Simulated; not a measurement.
# F2H4OW: molecular dynamics

Aim: follow the molecule's vibrations and see whether its bonds hold. The start is relaxed first. Runs: 100 steps of 0.5 fs under a Nosé-Hoover thermostat at 300 K; 100 steps of 1 fs at constant energy, with velocities drawn for 400 K; 40 steps of 3 fs at constant energy, with velocities drawn for 500 K.

Method: RKS PBE-D4/def2-SVP.

1 further run of the same task is left out (it didn't finish).

**1. The starting structure**

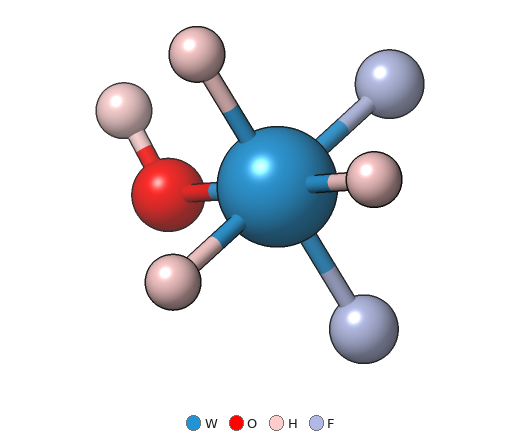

The starting structure, seen from a free direction (tungsten blue, oxygen red, hydrogen pink, fluorine light blue).

Coordinates:

```xyz
8

W     0.0000    0.0000    0.0000
O     0.0000    0.0000    1.9400
H    -0.9095   -0.2814    2.2771
F     1.8500    0.0000    0.0000
H     0.0000    1.7200    0.0000
H    -1.7200    0.0000    0.0000
F     0.0000   -1.8500    0.0000
H     0.0000    0.0000   -1.7200
```

**2. Relaxing the start**

input.yaml

```yaml
crystal:
  periodic: [false, false, false]
  atoms:
    - { symbol: W, position_ang: [0.0, 0.0, 0.0] }
    - { symbol: O, position_ang: [0.0, 0.0, 1.94] }
    - { symbol: H, position_ang: [-0.9095, -0.2814, 2.2771] }
    - { symbol: F, position_ang: [1.85, 0.0, 0.0] }
    - { symbol: H, position_ang: [0.0, 1.72, 0.0] }
    - { symbol: H, position_ang: [-1.72, 0.0, 0.0] }
    - { symbol: F, position_ang: [0.0, -1.85, 0.0] }
    - { symbol: H, position_ang: [0.0, 0.0, -1.72] }
basis:
  gaussian: { orbitals: def2-SVP }
hamiltonian:
  xc: pbe
  dispersion: d4
relax:
  f_tol: 0.02
  max_steps: 40
```

The run is started by

```
dft run input.yaml --threads 1 --pin off --max-ram 2048MiB --backend cpu --events-out ev --progress --plain --runs-dir out
```

The log of the run, cut to the lines that bear on the results:

```text
Warning: RAYON_NUM_THREADS=1 ignored (pool sized by the plan → 1); use --threads N
[...]
Functional definition: PBE
[...]
978 factors; their error is unknown
[...]
mean field -9358.76395236 eV, -343.9282316511 hartree, gradient 1.4e-5 eV, S^2 0.000000; 0 other end points of the search recorded, 0 dependent functions left out
[...]
reference -9358.76402183 eV, -343.9282342041 hartree; 22, 22 occupied and 72, 72 virtual orbitals, 978 factors
relax step   1: F+E_penalty+E_count = -9358.90867989 eV  Δ(F+E_penalty+E_count) = +0.000e0 eV  max|allowed force component| = 2.899e0 eV/Å  Δτ_max = 0.0000 Å  (33 SCF iters, accepted)
[...]
relax step   4: F+E_penalty+E_count = -9361.65477879 eV  Δ(F+E_penalty+E_count) = -6.425e-1 eV  max|allowed force component| = 1.707e0 eV/Å  Δτ_max = 0.1971 Å  (37 SCF iters, accepted)
[...]
relax step   7: F+E_penalty+E_count = -9361.95607258 eV  Δ(F+E_penalty+E_count) = -6.627e-2 eV  max|allowed force component| = 1.812e-1 eV/Å  Δτ_max = 0.1182 Å  (32 SCF iters, accepted)
[...]
relax step  10: F+E_penalty+E_count = -9361.95782761 eV  Δ(F+E_penalty+E_count) = -3.155e-5 eV  max|allowed force component| = 3.572e-2 eV/Å  Δτ_max = 0.0183 Å  (33 SCF iters, accepted)
[...]
relax step  11: F+E_penalty+E_count = -9361.95810605 eV  Δ(F+E_penalty+E_count) = -2.784e-4 eV  max|allowed force component| = 4.335e-2 eV/Å  Δτ_max = 0.0099 Å  (34 SCF iters, accepted)
[...]
relax step  12: F+E_penalty+E_count = -9361.95813391 eV  Δ(F+E_penalty+E_count) = -2.785e-5 eV  max|allowed force component| = 1.969e-2 eV/Å  Δτ_max = 0.0021 Å  (34 SCF iters, accepted)
978 factors; their error is unknown
[...]
mean field -9361.81768981 eV, -344.0404544324 hartree, gradient 1.2e-5 eV, S^2 0.000000; 1 other end points of the search recorded, 0 dependent functions left out
[...]
reference -9361.81775565 eV, -344.0404568521 hartree; 22, 22 occupied and 72, 72 virtual orbitals, 978 factors
Total energy: -9361.95819975 eV, -344.0456180777 hartree
Atom 0 at     0.280569    -0.360554     0.203170 Å, force    -0.009568     0.003881     0.019690 eV/Å
Atom 1 at    -0.255885    -0.146883     1.994801 Å, force     0.003339    -0.001821     0.003321 eV/Å
Atom 2 at    -0.967687     0.414267     2.357206 Å, force     0.002501    -0.002219    -0.004525 eV/Å
Atom 3 at     1.980959     0.374403    -0.181555 Å, force     0.001674     0.001230    -0.003052 eV/Å
Atom 4 at    -0.210978     1.252226     0.074946 Å, force     0.000534    -0.000001    -0.003394 eV/Å
Atom 5 at    -1.358434    -0.086280    -0.109187 Å, force     0.000630    -0.000073    -0.002863 eV/Å
Atom 6 at    -0.111437    -2.065869    -0.516350 Å, force    -0.000409    -0.000913    -0.003872 eV/Å
Atom 7 at    -0.136607     0.207289    -1.325932 Å, force     0.001298    -0.000083    -0.005304 eV/Å
Dipole moment:    -0.132223     0.043593     0.509688 e Å
```

Run time: 78 s. Hardware: 1 thread of Intel Xeon at 2.50GHz (Skylake/Cascade Lake), shared host; peak memory 0.14 GiB.

Step by step:

```csv
step,energy from step 1 (eV),largest force component (eV/Å)
1,0.0000,2.8987
2,-1.3088,1.7701
3,-2.1036,1.8444
4,-2.7461,1.7070
5,-2.9722,0.6571
6,-2.9811,1.8688
7,-3.0474,0.1812
8,-3.0489,0.0386
9,-3.0491,0.0841
10,-3.0491,0.0357
11,-3.0494,0.0433
12,-3.0495,0.0197
```

Step 1 is the start.

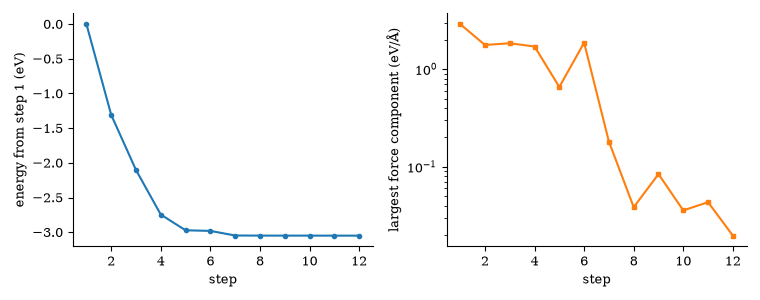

How energy and force went from step to step.

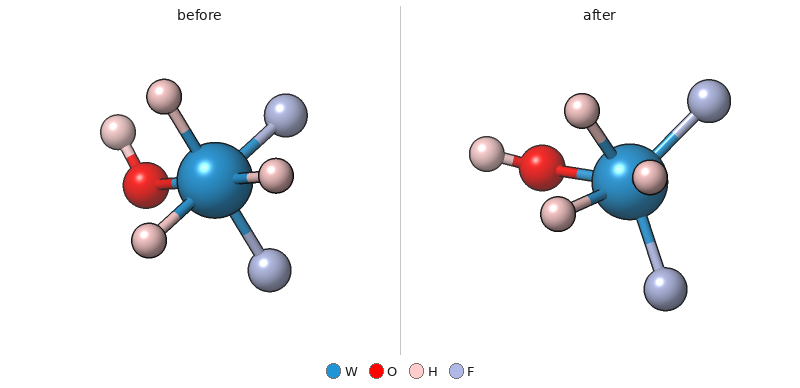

Before and after, at one scale.

After: Bond lengths: W1–O2 1.882 Å, O2–H3 0.976 Å, W1–F4 1.892 Å, W1–H5 1.691 Å, W1–H6 1.691 Å, W1–F7 1.892 Å, W1–H8 1.684 Å. Angles (14 of 16 angles, heavy atoms first): O2–W1–F4 113.9°, O2–W1–F7 113.9°, F4–W1–F7 117.3°, W1–O2–H3 128.8°, O2–W1–H5 83.2°, O2–W1–H6 83.2°, O2–W1–H8 139.1°, F4–W1–H5 82.8°, F4–W1–H6 140.4°, F4–W1–H8 84.7°, H5–W1–F7 140.4°, H6–W1–F7 82.8°, F7–W1–H8 84.7°, H5–W1–H6 63.2°.

**3. Run 1**

100 steps of 0.5 fs under a Nosé-Hoover thermostat at 300 K, from the relaxed start.

input.yaml

```yaml
crystal:
  periodic: [false, false, false]
  atoms:
    - { symbol: W, position_ang: [0.280569, -0.360554, 0.20317] }
    - { symbol: O, position_ang: [-0.255885, -0.146883, 1.994801] }
    - { symbol: H, position_ang: [-0.967687, 0.414267, 2.357206] }
    - { symbol: F, position_ang: [1.980959, 0.374403, -0.181555] }
    - { symbol: H, position_ang: [-0.210978, 1.252226, 0.074946] }
    - { symbol: H, position_ang: [-1.358434, -0.08628, -0.109187] }
    - { symbol: F, position_ang: [-0.111437, -2.065869, -0.51635] }
    - { symbol: H, position_ang: [-0.136607, 0.207289, -1.325932] }
basis:
  gaussian: { orbitals: def2-SVP }
hamiltonian:
  xc: pbe
  dispersion: d4
md:
  timestep: 0.5
  n_steps: 100
  ensemble: nvt_nose_hoover
  temperature: 300.0
  initial_velocities: maxwell_boltzmann
  seed: 557500
```

The run is started by

```
dft run input.yaml --threads 1 --pin off --max-ram 2048MiB --backend cpu --events-out ev --progress --plain --runs-dir out
```

The log of the run, cut to the lines that bear on the results:

```text
Warning: RAYON_NUM_THREADS=1 ignored (pool sized by the plan → 1); use --threads N
[...]
[... 1 set-up line as earlier in the session ...]
[...]
978 factors; their error is unknown
[...]
mean field -9361.81769556 eV, -344.0404546439 hartree, gradient 5.7e-5 eV, S^2 0.000000; 0 other end points of the search recorded, 0 dependent functions left out
[...]
reference -9361.81776136 eV, -344.0404570622 hartree; 22, 22 occupied and 72, 72 virtual orbitals, 978 factors
md step     0: t =     0.00 fs  T =   300.0 K  F+E_penalty+E_count = -9361.95813966 eV  E_kin = 0.232668 eV  conserved = -9361.72547167 eV  (30 SCF iters)
[...]
md step    12: t =     6.00 fs  T =   144.2 K  F+E_penalty+E_count = -9361.83680003 eV  E_kin = 0.111865 eV  conserved = -9361.72502925 eV  (34 SCF iters, 9 dispersion substeps)
[...]
md step    24: t =    12.00 fs  T =    51.6 K  F+E_penalty+E_count = -9361.76418603 eV  E_kin = 0.039991 eV  conserved = -9361.72466254 eV  (34 SCF iters, 9 dispersion substeps)
[...]
md step    36: t =    18.00 fs  T =   191.2 K  F+E_penalty+E_count = -9361.87212371 eV  E_kin = 0.148294 eV  conserved = -9361.72534159 eV  (33 SCF iters, 9 dispersion substeps)
[...]
md step    48: t =    24.00 fs  T =   185.7 K  F+E_penalty+E_count = -9361.86643680 eV  E_kin = 0.144025 eV  conserved = -9361.72525746 eV  (33 SCF iters, 9 dispersion substeps)
md step    49: t =    24.50 fs  T =   196.0 K  F+E_penalty+E_count = -9361.87430016 eV  E_kin = 0.152047 eV  conserved = -9361.72528480 eV  (33 SCF iters, 9 dispersion substeps)
```

**4. The log goes on: dynamics from the start**

Output, continued, cut to the lines that bear on the results:

```text
md step    50: t =    25.00 fs  T =   200.7 K  F+E_penalty+E_count = -9361.87769599 eV  E_kin = 0.155646 eV  conserved = -9361.72527762 eV  (33 SCF iters, 9 dispersion substeps)
[...]
md step    62: t =    31.00 fs  T =   168.3 K  F+E_penalty+E_count = -9361.85009165 eV  E_kin = 0.130553 eV  conserved = -9361.72487338 eV  (34 SCF iters, 9 dispersion substeps)
[...]
md step    74: t =    37.00 fs  T =    80.6 K  F+E_penalty+E_count = -9361.77879950 eV  E_kin = 0.062488 eV  conserved = -9361.72463098 eV  (34 SCF iters, 9 dispersion substeps)
[...]
md step    86: t =    43.00 fs  T =   142.9 K  F+E_penalty+E_count = -9361.82568472 eV  E_kin = 0.110816 eV  conserved = -9361.72514409 eV  (34 SCF iters, 9 dispersion substeps)
[...]
Total energy: -9361.90013116 eV, -344.0434840963 hartree
Atom 0 at     0.279763    -0.360221     0.193598 Å, force    -0.448756     0.317687     0.289759 eV/Å
Atom 1 at    -0.221522    -0.151016     1.991342 Å, force     0.053499    -0.393598     0.061130 eV/Å
Atom 2 at    -0.940261     0.259400     2.507670 Å, force    -0.015893     0.217331    -0.211225 eV/Å
Atom 3 at     1.983145     0.389931    -0.128476 Å, force     0.057602     0.037361    -0.118583 eV/Å
Atom 4 at    -0.276208     1.205878     0.056468 Å, force     0.079451     0.347077    -0.001058 eV/Å
Atom 5 at    -1.378210    -0.088012    -0.151737 Å, force     0.304895    -0.165813     0.049303 eV/Å
Atom 6 at    -0.134440    -2.071688    -0.477038 Å, force     0.005550    -0.240081    -0.163304 eV/Å
Atom 7 at    -0.085026     0.232174    -1.356096 Å, force    -0.036347    -0.119964     0.093977 eV/Å
Dipole moment:    -0.128954     0.011568     0.562954 e Å
```

Run time: 10 min. Hardware: 1 thread of Intel Xeon at 2.50GHz (Skylake/Cascade Lake), shared host; peak memory 0.14 GiB.

**5. Frames and traces**

The trajectory, every 4 steps (energies from step 0):

```csv
time (fs),T (K),potential energy change (meV/atom),conserved energy change (meV/atom)
0.0,300,0.0,0.00
2.0,232,6.7,0.04
4.0,138,15.8,0.11
6.0,144,15.2,0.06
8.0,155,14.1,0.03
10.0,100,19.5,0.06
12.0,52,24.2,0.10
14.0,99,19.7,0.08
16.0,192,10.6,0.02
18.0,191,10.8,0.02
20.0,108,19.0,0.10
22.0,114,18.4,0.08
24.0,186,11.5,0.03
26.0,194,10.8,0.04
28.0,145,15.6,0.08
30.0,139,16.4,0.09
32.0,207,9.8,0.04
34.0,235,7.2,0.00
36.0,138,16.7,0.06
38.0,52,25.2,0.12
40.0,95,21.0,0.06
42.0,147,16.1,0.03
44.0,125,18.3,0.06
46.0,104,20.6,0.10
48.0,164,14.9,0.07
50.0,244,7.3,0.01
```

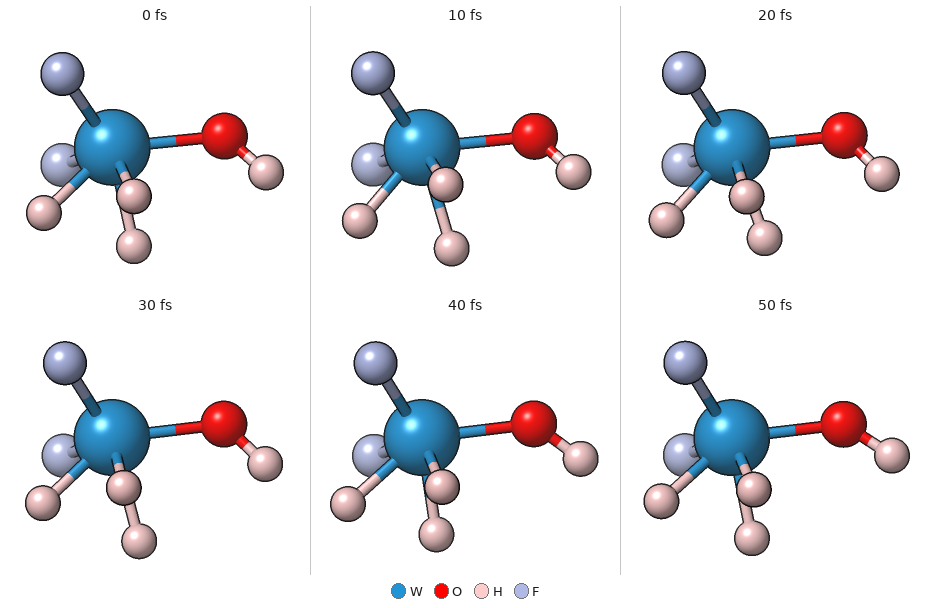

Six frames of the run, seen from a free direction. Sticks join atoms within a bonding distance in each frame.

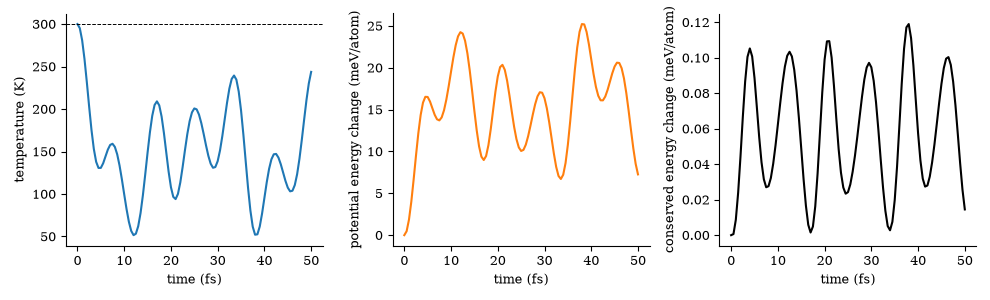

Time series of the run, each on its own scale. The dashed line is the set temperature.

**6. Frames from the trajectory**

Extended XYZ, with forces in eV/Å:

```xyz
8
time_fs=6.0 T=144 dE=0.1213
W     0.280   -0.362    0.201    0.645    0.878    0.171
O    -0.262   -0.151    1.996    0.369   -0.104   -0.090
H    -0.932    0.470    2.333   -0.130   -0.015    0.017
F     1.989    0.387   -0.174   -0.183   -0.172    0.015
H    -0.079    1.355    0.160   -0.194   -0.711   -0.287
H    -1.306   -0.040   -0.045   -0.816    0.240   -0.042
F    -0.111   -2.063   -0.507   -0.137   -0.124   -0.126
H    -0.293    0.156   -1.329    0.446    0.007    0.342
8
time_fs=12.5 T=53 dE=0.1927
W     0.280   -0.363    0.199   -0.372    0.245    1.055
O    -0.261   -0.156    1.996    0.378    0.152    0.063
H    -0.919    0.500    2.300   -0.049   -0.205   -0.011
F     1.994    0.396   -0.165   -0.344   -0.423    0.102
H    -0.022    1.271    0.141   -0.530    0.557   -0.426
H    -1.440    0.062    0.016    1.077   -0.391    0.098
F    -0.113   -2.064   -0.499   -0.253   -0.295   -0.329
H    -0.321    0.123   -1.257    0.094    0.360   -0.550
8
time_fs=19.0 T=149 dE=0.1194
W     0.280   -0.363    0.198    0.991    0.834   -0.034
O    -0.249   -0.159    1.997    0.156    0.216    0.041
H    -0.943    0.471    2.276    0.010   -0.204    0.095
F     1.992    0.397   -0.154   -0.222   -0.183   -0.022
H    -0.133    1.297   -0.018    0.157   -0.374    0.211
H    -1.284    0.049    0.093   -1.128    0.144   -0.427
F    -0.120   -2.070   -0.498   -0.126   -0.146   -0.138
H    -0.284    0.186   -1.319    0.162   -0.287    0.274
8
time_fs=25.0 T=201 dE=0.0804
W     0.281   -0.361    0.198   -0.374    0.589   -0.291
O    -0.234   -0.158    1.998    0.003    0.125   -0.075
H    -0.982    0.392    2.293   -0.078   -0.008    0.176
F     1.985    0.394   -0.145   -0.089   -0.108   -0.066
H    -0.205    1.248   -0.111    0.359   -0.145    0.447
H    -1.376    0.039    0.042    0.234   -0.303   -0.224
F    -0.129   -2.078   -0.499    0.045    0.083    0.036
H    -0.205    0.174   -1.328   -0.100   -0.232   -0.003
8
time_fs=31.0 T=168 dE=0.1080
W     0.281   -0.358    0.197   -0.632   -1.267   -0.016
O    -0.221   -0.153    1.999   -0.403    0.140   -0.047
H    -1.018    0.287    2.356    0.139    0.021    0.041
F     1.978    0.389   -0.136    0.130    0.021   -0.095
H    -0.183    1.186   -0.074   -0.172    0.845    0.042
H    -1.446   -0.046   -0.084    0.969   -0.228    0.203
F    -0.137   -2.084   -0.500    0.177    0.297    0.167
H    -0.158    0.094   -1.345   -0.207    0.172   -0.295
8
time_fs=37.5 T=62 dE=0.1943
W     0.281   -0.357    0.196    0.716   -0.626   -0.365
O    -0.214   -0.145    1.998   -0.453   -0.202   -0.052
H    -1.018    0.191    2.445    0.193    0.165   -0.114
F     1.972    0.385   -0.129    0.440    0.313   -0.263
H    -0.188    1.315    0.004    0.015   -0.767    0.006
H    -1.281   -0.194   -0.171   -1.429    0.595   -0.077
F    -0.142   -2.086   -0.497    0.336    0.371    0.352
H    -0.163    0.055   -1.422    0.181    0.152    0.513
8
time_fs=44.0 T=125 dE=0.1467
W     0.281   -0.358    0.195   -0.991   -0.812    0.297
O    -0.217   -0.143    1.994   -0.044   -0.461   -0.024
H    -0.981    0.174    2.509   -0.053    0.324   -0.138
F     1.975    0.386   -0.127    0.266    0.130   -0.154
H    -0.204    1.239    0.072   -0.203    0.209   -0.276
H    -1.423   -0.166   -0.232    0.840    0.098    0.493
F    -0.140   -2.080   -0.488    0.237    0.135    0.110
H    -0.121    0.090   -1.360   -0.052    0.376   -0.307
8
time_fs=50.0 T=244 dE=0.0581
W     0.280   -0.360    0.194   -0.449    0.318    0.290
O    -0.222   -0.151    1.991    0.053   -0.394    0.061
H    -0.940    0.259    2.508   -0.016    0.217   -0.211
F     1.983    0.390   -0.129    0.058    0.037   -0.119
H    -0.276    1.206    0.057    0.080    0.347   -0.001
H    -1.378   -0.088   -0.152    0.305   -0.166    0.049
F    -0.134   -2.072   -0.477    0.006   -0.240   -0.163
H    -0.085    0.232   -1.356   -0.036   -0.120    0.094
```

On run 1: Against a set 300 K the second half averages 150 K with a spread of 51 K; 16 meV/atom has gone into potential energy, and a thermostat that acts over some 100 fs has not made it up in 50 fs. The conserved energy strays from its start by at most 0.12 meV/atom, 0.8 % of the mean kinetic energy, so a step of 0.5 fs is short enough over this time. The bonds all hold.

**7. Run 2**

100 steps of 1 fs at constant energy, with velocities drawn for 400 K, starting from the last frame of an earlier run, with new velocities. H is given a mass of 2.014 u.

input.yaml

```yaml
crystal:
  periodic: [false, false, false]
  atoms:
    - { symbol: W, position_ang: [0.279763, -0.360221, 0.193598] }
    - { symbol: O, position_ang: [-0.221522, -0.151016, 1.991342] }
    - { symbol: H, position_ang: [-0.940261, 0.2594, 2.50767] }
    - { symbol: F, position_ang: [1.983145, 0.389931, -0.128476] }
    - { symbol: H, position_ang: [-0.276208, 1.205878, 0.056468] }
    - { symbol: H, position_ang: [-1.37821, -0.088012, -0.151737] }
    - { symbol: F, position_ang: [-0.13444, -2.071688, -0.477038] }
    - { symbol: H, position_ang: [-0.085026, 0.232174, -1.356096] }
basis:
  gaussian: { orbitals: def2-SVP }
hamiltonian:
  xc: pbe
  dispersion: d4
md:
  timestep: 1.0
  n_steps: 100
  ensemble: nve
  temperature: 400.0
  initial_velocities: maxwell_boltzmann
  seed: 790433
  masses: [{ species: H, mass: 2.014 }]
```

The run is started by

```
dft run input.yaml --threads 1 --pin off --max-ram 2048MiB --backend cpu --events-out ev --progress --plain --runs-dir out
```

The log of the run, cut to the lines that bear on the results:

```text
Warning: RAYON_NUM_THREADS=1 ignored (pool sized by the plan → 1); use --threads N
[...]
[... 1 set-up line as earlier in the session ...]
[...]
978 factors; their error is unknown
[...]
mean field -9361.75963791 eV, -344.0383210646 hartree, gradient 7.2e-5 eV, S^2 0.000000; 0 other end points of the search recorded, 0 dependent functions left out
[...]
reference -9361.75970411 eV, -344.0383234974 hartree; 22, 22 occupied and 72, 72 virtual orbitals, 978 factors
md step     0: t =     0.00 fs  T =   400.0 K  F+E_penalty+E_count = -9361.90004637 eV  E_kin = 0.310224 eV  conserved = -9361.58982238 eV  (31 SCF iters)
[...]
md step    12: t =    12.00 fs  T =   231.4 K  F+E_penalty+E_count = -9361.76883068 eV  E_kin = 0.179464 eV  conserved = -9361.58936703 eV  (34 SCF iters, 13 dispersion substeps)
[...]
md step    24: t =    24.00 fs  T =   292.8 K  F+E_penalty+E_count = -9361.81664015 eV  E_kin = 0.227092 eV  conserved = -9361.58954782 eV  (33 SCF iters, 13 dispersion substeps)
[...]
md step    36: t =    36.00 fs  T =   276.5 K  F+E_penalty+E_count = -9361.80372269 eV  E_kin = 0.214473 eV  conserved = -9361.58925019 eV  (33 SCF iters, 13 dispersion substeps)
[...]
md step    48: t =    48.00 fs  T =   192.7 K  F+E_penalty+E_count = -9361.73865985 eV  E_kin = 0.149467 eV  conserved = -9361.58919274 eV  (32 SCF iters, 13 dispersion substeps)
md step    49: t =    49.00 fs  T =   175.6 K  F+E_penalty+E_count = -9361.72521749 eV  E_kin = 0.136205 eV  conserved = -9361.58901204 eV  (33 SCF iters, 13 dispersion substeps)
```

**8. More of the same log: dynamics from the last frame of an earlier run**

The log, continued, cut to the lines that bear on the results:

```text
md step    50: t =    50.00 fs  T =   153.7 K  F+E_penalty+E_count = -9361.70755717 eV  E_kin = 0.119175 eV  conserved = -9361.58838209 eV  (33 SCF iters, 13 dispersion substeps)
[...]
md step    62: t =    62.00 fs  T =   198.6 K  F+E_penalty+E_count = -9361.74258962 eV  E_kin = 0.154062 eV  conserved = -9361.58852805 eV  (34 SCF iters, 13 dispersion substeps)
[...]
md step    74: t =    74.00 fs  T =   285.1 K  F+E_penalty+E_count = -9361.80976228 eV  E_kin = 0.221132 eV  conserved = -9361.58863001 eV  (31 SCF iters, 13 dispersion substeps)
[...]
md step    86: t =    86.00 fs  T =   164.8 K  F+E_penalty+E_count = -9361.71638628 eV  E_kin = 0.127823 eV  conserved = -9361.58856325 eV  (34 SCF iters, 13 dispersion substeps)
[...]
Total energy: -9361.77739353 eV, -344.0389735715 hartree
Atom 0 at     0.262755    -0.344787     0.199676 Å, force     1.138188    -1.119590     1.406108 eV/Å
Atom 1 at    -0.240003    -0.196343     2.010482 Å, force    -0.279966     0.481961     0.673719 eV/Å
Atom 2 at    -0.796717     0.277754     2.694618 Å, force     0.414799    -0.418645    -1.081780 eV/Å
Atom 3 at     1.998370     0.277108    -0.193272 Å, force     0.060688     0.236258    -0.041360 eV/Å
Atom 4 at    -0.175242     1.259679     0.073244 Å, force    -0.226172     0.472878    -0.280121 eV/Å
Atom 5 at    -1.335927    -0.065608    -0.142165 Å, force    -0.550301     0.131370    -0.224475 eV/Å
Atom 6 at    -0.004312    -2.066148    -0.506856 Å, force    -0.291175    -0.190447    -0.200656 eV/Å
Atom 7 at    -0.043684     0.100900    -1.383731 Å, force    -0.266062     0.406216    -0.251433 eV/Å
Dipole moment:    -0.140405     0.033146     0.672575 e Å
```

Run time: 10 min. Hardware: 1 thread of Intel Xeon at 2.50GHz (Skylake/Cascade Lake), shared host; peak memory 0.14 GiB.

(Continued in part 2 of 2.)
